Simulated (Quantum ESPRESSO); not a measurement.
# MgO, rock salt type, strained in the (001) plane, stepped through biaxial strain in the plane, part 2 of 5

Wanted: a table for MgO, rock salt type, strained in the (001) plane against biaxial strain in the plane, and what can be fitted to it.

Quantum ESPRESSO 7.5; plane-wave DFT, PBE, GBRV ultrasoft pseudopotentials.

So far. Step 2 (Variable-cell relaxation of the reference):  The last row is no step: it is a fresh SCF in the final cell with a new plane-wave basis, +0 meV from the row before.

### 3. Variable-cell relaxation, -4 %

What the set-up leaves free in this member is relaxed.

m0.relax.in reads:

```
&control
  prefix = 'm0.relax'
  outdir = './out'
  pseudo_dir = './pseudo'
  nstep = 40
  forc_conv_thr = 0.001
  calculation = 'vc-relax'
/
&system
  ibrav = 0
  nat = 4
  ntyp = 2
  ecutwfc = 50
  ecutrho = 250
  occupations = 'fixed'
/
&electrons
  conv_thr = 1e-10
  mixing_beta = 0.6
  electron_maxstep = 120
/
&ions
/
&cell
  cell_dofree = 'z'
  press_conv_thr = 0.3
/
ATOMIC_SPECIES
  Mg  24.3050  mg_pbe_v1.4.uspp.F.UPF
  O   15.9990  o_pbe_v1.2.uspp.F.UPF
CELL_PARAMETERS angstrom
  2.88712241568000 0.00000000000000 0.00000000000000
  0.00000000000000 2.88712241568000 0.00000000000000
  0.00000000000000 0.00000000000000 4.25313238300000
ATOMIC_POSITIONS crystal
  Mg  0.000000000000 0.000000000000 0.000000000000
  O   0.500000000000 0.500000000000 0.000000000000
  Mg  0.500000000000 0.500000000000 0.500000000000
  O   0.000000000000 0.000000000000 0.500000000000
K_POINTS automatic
  8 8 6 0 0 0
```

Command:

```console
> OMP_NUM_THREADS=1 mpirun -n 4 pw.x -nk 4 -in m0.relax.in > m0.relax.out
```

What it wrote:

```text
[banner, memory and clock lines left out]
Program PWSCF v.7.5 starts
[citation notice left out]

[...]
Message from routine setup:
[...]
bravais-lattice index     =            0
     lattice parameter (alat)  =       5.4559  a.u.
     unit-cell volume          =     239.2412 (a.u.)^3
     number of atoms/cell      =            4
     number of atomic types    =            2
     number of electrons       =        32.00
     number of Kohn-Sham states=           16
     kinetic-energy cutoff     =      50.0000  Ry
     charge density cutoff     =     250.0000  Ry
     scf convergence threshold =      1.0E-10
     mixing beta               =       0.6000
     number of iterations used =            8  plain     mixing
     energy convergence thresh.=      1.0E-04
     force convergence thresh. =      1.0E-03
     press convergence thresh. =      3.0E-01
     Exchange-correlation= SLA  PW   PBE  PBE
                           (   1   4   3   4   0   0   0)
     nstep                     =           40

[...]
PseudoPot. # 1 for Mg read from file:
     ./pseudo/mg_pbe_v1.4.uspp.F.UPF
     Pseudo is Ultrasoft, Zval = 10.0
     Generated by new atomic code, or converted to UPF format
     Using radial grid of  821 points,  7 beta functions with:
                l(1) =   0
                l(2) =   0
                l(3) =   0
                l(4) =   1
                l(5) =   1
                l(6) =   2
                l(7) =   2
     Q(r) pseudized with  8 coefficients,  rinner =    1.200   1.200   1.200
                                                       1.200   1.200

     PseudoPot. # 2 for O  read from file:
     ./pseudo/o_pbe_v1.2.uspp.F.UPF
     Pseudo is Ultrasoft + core correction, Zval =  6.0
     Generated by new atomic code, or converted to UPF format
     Using radial grid of  737 points,  5 beta functions with:
                l(1) =   0
                l(2) =   0
                l(3) =   1
                l(4) =   1
                l(5) =   2
     Q(r) pseudized with  8 coefficients,  rinner =    0.900   0.900   0.900
                                                       0.900   0.900

     atomic species   valence    mass     pseudopotential
     Mg               10.00    24.30500     Mg( 1.00)
     O                 6.00    15.99900     O ( 1.00)

     16 Sym. Ops., with inversion, found

[...]
number of k points=    60
[...]
Dense  grid:    15977 G-vectors     FFT dimensions: (  27,  27,  45)

     Smooth grid:    11397 G-vectors     FFT dimensions: (  25,  25,  40)

     Check: negative core charge=   -0.000004

     Initial potential from superposition of free atoms

     starting charge      31.3995, renormalised to      32.0000
     Starting wfcs are   18 randomized atomic wfcs

     per-process dynamical memory:    28.3 Mb

     Self-consistent Calculation

     iteration #  1     ecut=    50.00 Ry     beta= 0.60
     Davidson diagonalization with overlap
     ethr =  1.00E-02,  avg # of iterations =  2.0

     total energy              =    -315.43392804 Ry
     estimated scf accuracy    <       0.79599542 Ry

     iteration #  2     ecut=    50.00 Ry     beta= 0.60
[...]
total energy              =    -315.69034753 Ry
     estimated scf accuracy    <       0.30370117 Ry

     iteration #  3     ecut=    50.00 Ry     beta= 0.60
[...]
total energy              =    -315.73443736 Ry
     estimated scf accuracy    <       0.00614486 Ry

     iteration #  4     ecut=    50.00 Ry     beta= 0.60
[...]
total energy              =    -315.73528328 Ry
     estimated scf accuracy    <       0.00148016 Ry

     iteration #  5     ecut=    50.00 Ry     beta= 0.60
[...]
total energy              =    -315.73566481 Ry
     estimated scf accuracy    <       0.00016634 Ry

     iteration #  6     ecut=    50.00 Ry     beta= 0.60
[...]
total energy              =    -315.73569690 Ry
     estimated scf accuracy    <       0.00000161 Ry

     iteration #  7     ecut=    50.00 Ry     beta= 0.60
[...]
total energy              =    -315.73569489 Ry
     estimated scf accuracy    <       0.00000765 Ry

     iteration #  8     ecut=    50.00 Ry     beta= 0.60
[...]
total energy              =    -315.73569658 Ry
     estimated scf accuracy    <       0.00000005 Ry

     iteration #  9     ecut=    50.00 Ry     beta= 0.60
[...]
total energy              =    -315.73569657 Ry
     estimated scf accuracy    <       0.00000003 Ry

     iteration # 10     ecut=    50.00 Ry     beta= 0.60
[...]
total energy              =    -315.73569658 Ry
     estimated scf accuracy    <          1.9E-09 Ry

     iteration # 11     ecut=    50.00 Ry     beta= 0.60
[...]
End of self-consistent calculation

          k = 0.0000 0.0000 0.0000 (  1435 PWs)   bands (ev):

   -63.6520 -63.6384 -30.4930 -30.4175 -30.4175 -30.4061 -30.3869 -30.3869
    -9.0209  -7.4107   4.1009   7.1847   7.1847   8.4493   8.4493   8.5203

          k = 0.0000 0.0000 0.1131 (  1446 PWs)   bands (ev):

   -63.6511 -63.6393 -30.4877 -30.4155 -30.4155 -30.4124 -30.3889 -30.3889
    -8.9184  -7.5241   4.2912   7.2565   7.2565   7.9866   8.3485   8.3485

[...]
highest occupied level (ev):     8.5203

!    total energy              =    -315.73569658 Ry
     estimated scf accuracy    <          5.6E-11 Ry

     The total energy is the sum of the following terms:
     one-electron contribution =    -168.82920142 Ry
     hartree contribution      =      94.97817777 Ry
     xc contribution           =     -49.10221950 Ry
     ewald contribution        =    -192.78245342 Ry

     convergence has been achieved in  11 iterations

     Forces acting on atoms (cartesian axes, Ry/au):

     atom    1 type  1   force =     0.00000000    0.00000000    0.00000000
     atom    2 type  2   force =     0.00000000    0.00000000    0.00000000
     atom    3 type  1   force =     0.00000000    0.00000000    0.00000000
     atom    4 type  2   force =     0.00000000    0.00000000    0.00000000

     Total force =     0.000000     Total SCF correction =     0.000000

     Computing stress (Cartesian axis) and pressure

          total   stress  (Ry/bohr**3)                   (kbar)     P=      150.84
   0.00127158   0.00000000   0.00000000          187.06        0.00        0.00
   0.00000000   0.00127158   0.00000000            0.00      187.06        0.00
   0.00000000   0.00000000   0.00053311            0.00        0.00       78.42

     BFGS Geometry Optimization
     Energy error            =      1.7E-03 Ry
     Gradient error          =      0.0E+00 Ry/Bohr
     Cell gradient error     =      7.8E+01 kbar

     number of scf cycles    =   1
     number of bfgs steps    =   0

     enthalpy           new  =    -315.7356965778 Ry

     new trust radius        =       0.0412290918 bohr
     new conv_thr            =            1.0E-10 Ry

     new unit-cell volume =    242.42970 a.u.^3 (    35.92437 Ang^3 )
     density =      3.72596 g/cm^3

CELL_PARAMETERS (angstrom)
   2.887122416   0.000000000   0.000000000
   0.000000000   2.887122416   0.000000000
   0.000000000   0.000000000   4.309816936

ATOMIC_POSITIONS (crystal)
Mg               0.0000000000        0.0000000000        0.0000000000
O                0.5000000000        0.5000000000        0.0000000000
Mg               0.5000000000        0.5000000000        0.5000000000
O                0.0000000000        0.0000000000        0.5000000000

[...]
NEW-OLD atomic charge density approx. for the potential
     New effective cutoffs (rho, wfc):  249.58   49.99

     Check: negative core charge=   -0.000004

     per-process dynamical memory:    46.4 Mb

[...]
!    total energy              =    -315.73697025 Ry
[...]
Total force =     0.000000     Total SCF correction =     0.000000
[...]
number of bfgs steps    =   1
[...]
new trust radius        =       0.0429801688 bohr
[...]
!    total energy              =    -315.73748515 Ry
[...]
Total force =     0.000000     Total SCF correction =     0.000000
[...]
number of bfgs steps    =   2
[...]
new trust radius        =       0.0076840136 bohr
[...]
!    total energy              =    -315.73749888 Ry
[...]
Total force =     0.000000     Total SCF correction =     0.000000
[...]
number of bfgs steps    =   3
[...]
new trust radius        =       0.0008525869 bohr
[...]
!    total energy              =    -315.73749902 Ry
[...]
Total force =     0.000000     Total SCF correction =     0.000000
[...]
Self-consistent Calculation

     iteration #  1     ecut=    50.00 Ry     beta= 0.60
     Davidson diagonalization with overlap
     ethr =  1.00E-06,  avg # of iterations =  5.2

     total energy              =    -315.46417517 Ry
     estimated scf accuracy    <       0.76139348 Ry

[...]
iteration # 14     ecut=    50.00 Ry     beta= 0.60
[...]
End of self-consistent calculation

          k = 0.0000 0.0000 0.0000 (  1467 PWs)   bands (ev):

   -64.1106 -64.0998 -30.9528 -30.8777 -30.8675 -30.8675 -30.8429 -30.8429
    -9.2462  -7.7858   3.7896   6.9281   6.9281   8.0518   8.0518   8.1673

          k = 0.0000 0.0000 0.1098 (  1483 PWs)   bands (ev):

   -64.1099 -64.1005 -30.9481 -30.8831 -30.8659 -30.8659 -30.8446 -30.8446
    -9.1544  -7.8903   3.9826   6.9929   6.9929   7.6346   7.9637   7.9637

[...]
k = 0.2500 0.2500 0.1098 (  1472 PWs)   b
```

Run time: 16 s. Hardware: 4 MPI ranks of AMD EPYC 9R14 (Zen 4), shared host; peak memory 0.34 GiB; 63 s of CPU time.

Step by step:

| step | energy less that of the first step (eV) | largest force (eV/Å) | volume (Å³) |
| --- | --- | --- | --- |
| 1 | 0.0000 | 0.0000 | 35.45 |
| 2 | -0.0173 | 0.0000 | 35.92 |
| 3 | -0.0243 | 0.0000 | 36.42 |
| 4 | -0.0245 | 0.0000 | 36.51 |
| 5 | -0.0245 | 0.0000 | 36.52 |
| 6 | -0.0267 | 0.0000 | 36.52 |

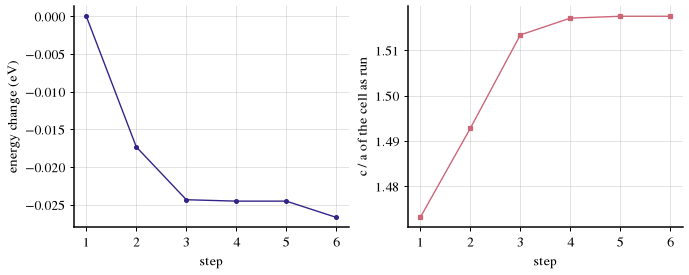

Energy and cell shape along the relaxation.

| conventional cell, symmetrised | before | after | change |
| --- | --- | --- | --- |
| a (Å) | 2.887 | 2.887 | +0.0 % |
| b (Å) | 2.887 | 2.887 | +0.0 % |
| c (Å) | 4.253 | 4.381 | +3.0 % |
| volume (Å³/atom) | 8.86 | 9.13 | +3.0 % |

The relaxed structure:

```cif
data_structure
_symmetry_space_group_name_H-M 'P 1'
_symmetry_Int_Tables_number 1
_cell_length_a 2.8871
_cell_length_b 2.8871
_cell_length_c 4.3812
_cell_angle_alpha 90.000
_cell_angle_beta 90.000
_cell_angle_gamma 90.000
_cell_volume 36.52
loop_
_atom_site_label
_atom_site_type_symbol
_atom_site_fract_x
_atom_site_fract_y
_atom_site_fract_z
_atom_site_occupancy
Mg1 Mg 0.00000 0.00000 0.00000 1
O2 O 0.50000 0.50000 0.00000 1
Mg3 Mg 0.50000 0.50000 0.50000 1
O4 O 0.00000 0.00000 0.50000 1
```

 The last row is no step: it is a fresh SCF in the final cell with a new plane-wave basis, -2 meV from the row before.

This step gave:

- free energy: -4295.8297 eV
- valence top, on the run's zero: 8.167 eV

### 4. Ground state, -4 %

The self-consistent run of this member.

m0.scf.in reads:

```
&control
  prefix = 'm0.scf'
  outdir = './out'
  pseudo_dir = './pseudo'
  calculation = 'scf'
  tprnfor = .true.
/
&system
  ibrav = 0
  nat = 4
  ntyp = 2
  ecutwfc = 40
  ecutrho = 200
  occupations = 'fixed'
  nbnd = 20
/
&electrons
  conv_thr = 1e-09
  mixing_beta = 0.6
  electron_maxstep = 120
/
ATOMIC_SPECIES
  Mg  24.3050  mg_pbe_v1.4.uspp.F.UPF
  O   15.9990  o_pbe_v1.2.uspp.F.UPF
CELL_PARAMETERS angstrom
  2.88712241600000 0.00000000000000 0.00000000000000
  0.00000000000000 2.88712241600000 0.00000000000000
  0.00000000000000 0.00000000000000 4.38119882500000
ATOMIC_POSITIONS crystal
  Mg  0.000000000000 0.000000000000 0.000000000000
  O   0.500000000000 0.500000000000 0.000000000000
  Mg  0.500000000000 0.500000000000 0.500000000000
  O   0.000000000000 0.000000000000 0.500000000000
K_POINTS automatic
  8 8 6 0 0 0
```

Command:

```console
> OMP_NUM_THREADS=1 mpirun -n 4 pw.x -nk 4 -in m0.scf.in > m0.scf.out
```

What it wrote:

```text
[banner, memory and clock lines left out]
Program PWSCF v.7.5 starts
[citation notice left out]

[...]
Message from routine setup:
[...]
bravais-lattice index     =            0
     lattice parameter (alat)  =       5.4559  a.u.
     unit-cell volume          =     246.4450 (a.u.)^3
     number of atoms/cell      =            4
     number of atomic types    =            2
     number of electrons       =        32.00
     number of Kohn-Sham states=           20
     kinetic-energy cutoff     =      40.0000  Ry
     charge density cutoff     =     200.0000  Ry
     scf convergence threshold =      1.0E-09
     mixing beta               =       0.6000
     number of iterations used =            8  plain     mixing
     Exchange-correlation= SLA  PW   PBE  PBE
                           (   1   4   3   4   0   0   0)

[...]
PseudoPot. # 1 for Mg read from file:
     ./pseudo/mg_pbe_v1.4.uspp.F.UPF
     Pseudo is Ultrasoft, Zval = 10.0
     Generated by new atomic code, or converted to UPF format
     Using radial grid of  821 points,  7 beta functions with:
                l(1) =   0
                l(2) =   0
                l(3) =   0
                l(4) =   1
                l(5) =   1
                l(6) =   2
                l(7) =   2
     Q(r) pseudized with  8 coefficients,  rinner =    1.200   1.200   1.200
                                                       1.200   1.200

     PseudoPot. # 2 for O  read from file:
     ./pseudo/o_pbe_v1.2.uspp.F.UPF
     Pseudo is Ultrasoft + core correction, Zval =  6.0
     Generated by new atomic code, or converted to UPF format
     Using radial grid of  737 points,  5 beta functions with:
                l(1) =   0
                l(2) =   0
                l(3) =   1
                l(4) =   1
                l(5) =   2
     Q(r) pseudized with  8 coefficients,  rinner =    0.900   0.900   0.900
                                                       0.900   0.900

     atomic species   valence    mass     pseudopotential
     Mg               10.00    24.30500     Mg( 1.00)
     O                 6.00    15.99900     O ( 1.00)

     16 Sym. Ops., with inversion, found

[...]
number of k points=    60
[...]
Dense  grid:    11805 G-vectors     FFT dimensions: (  25,  25,  40)

     Smooth grid:     8421 G-vectors     FFT dimensions: (  24,  24,  36)

     Check: negative core charge=   -0.000003

     Initial potential from superposition of free atoms

     starting charge      31.3995, renormalised to      32.0000
     Starting wfcs are   18 randomized atomic wfcs +    2 random wfcs

     per-process dynamical memory:    21.6 Mb

     Self-consistent Calculation

     iteration #  1     ecut=    40.00 Ry     beta= 0.60
     Davidson diagonalization with overlap
     ethr =  1.00E-02,  avg # of iterations =  4.2

     total energy              =    -315.45747099 Ry
     estimated scf accuracy    <       0.76725105 Ry

     iteration #  2     ecut=    40.00 Ry     beta= 0.60
[...]
total energy              =    -315.67838260 Ry
     estimated scf accuracy    <       0.32702684 Ry

     iteration #  3     ecut=    40.00 Ry     beta= 0.60
[...]
total energy              =    -315.73626962 Ry
     estimated scf accuracy    <       0.00517916 Ry

     iteration #  4     ecut=    40.00 Ry     beta= 0.60
[...]
total energy              =    -315.73654914 Ry
     estimated scf accuracy    <       0.00029854 Ry

     iteration #  5     ecut=    40.00 Ry     beta= 0.60
[...]
total energy              =    -315.73660054 Ry
     estimated scf accuracy    <       0.00001411 Ry

     iteration #  6     ecut=    40.00 Ry     beta= 0.60
[...]
total energy              =    -315.73660398 Ry
     estimated scf accuracy    <       0.00000087 Ry

     iteration #  7     ecut=    40.00 Ry     beta= 0.60
[...]
total energy              =    -315.73660406 Ry
     estimated scf accuracy    <       0.00000018 Ry

     iteration #  8     ecut=    40.00 Ry     beta= 0.60
[...]
total energy              =    -315.73660409 Ry
     estimated scf accuracy    <          1.7E-09 Ry

     iteration #  9     ecut=    40.00 Ry     beta= 0.60
[...]
total energy              =    -315.73660409 Ry
     estimated scf accuracy    <          1.2E-09 Ry

     iteration # 10     ecut=    40.00 Ry     beta= 0.60
[...]
End of self-consistent calculation

          k = 0.0000 0.0000 0.0000 (  1065 PWs)   bands (ev):

   -64.1056 -64.0948 -30.9474 -30.8722 -30.8623 -30.8623 -30.8376 -30.8376
    -9.2465  -7.7862   3.7900   6.9288   6.9288   8.0527   8.0527   8.1677
    13.0517  17.7894  18.5174  20.8381

          k = 0.0000 0.0000 0.1098 (  1061 PWs)   bands (ev):

   -64.1048 -64.0955 -30.9427 -30.8776 -30.8606 -30.8606 -30.8392 -30.8392
    -9.1546  -7.8907   3.9829   6.9937   6.9937   7.6352   7.9647   7.9647
    13.6559  17.9977  18.3832  20.9324

[...]
highest occupied, lowest unoccupied level (ev):     8.1677   13.0517

!    total energy              =    -315.73660409 Ry
     estimated scf accuracy    <          3.9E-12 Ry

     The total energy is the sum of the following terms:
     one-electron contribution =    -172.15272403 Ry
     hartree contribution      =      96.15291264 Ry
     xc contribution           =     -49.04705870 Ry
     ewald contribution        =    -190.68973400 Ry

     convergence has been achieved in  10 iterations

     Forces acting on atoms (cartesian axes, Ry/au):

     atom    1 type  1   force =     0.00000000    0.00000000    0.00000000
     atom    2 type  2   force =     0.00000000    0.00000000    0.00000000
     atom    3 type  1   force =     0.00000000    0.00000000    0.00000000
     atom    4 type  2   force =     0.00000000    0.00000000    0.00000000

     Total force =     0.000000     Total SCF correction =     0.000000

[...]
```

Run time: 4.3 s. Hardware: 4 MPI ranks; peak memory 0.29 GiB.

Numbers from this step:

* free energy: -4295.8153 eV
* valence top, on the run's zero: 8.168 eV
* conduction bottom, on the run's zero: 13.05 eV
* gap by band count: 4.884 eV

(Part 2 of 5 ends here.)

[Logs are printed without paths, hosts, clocks, repeated set-up lines and the standing remarks that a program may print on its own settings, such as how far it seeks lower states.]

[Hosts, paths, dates, database ids (printed as entryN), source tags and the programs' standing remarks are cut or masked in the printed files.]

[Maps of the electrostatic potential energy from the unnamed code leave out the sawtooth potential of an applied field or a dipole correction, so their vacuum need not be flat; planar profiles and work functions include it.]
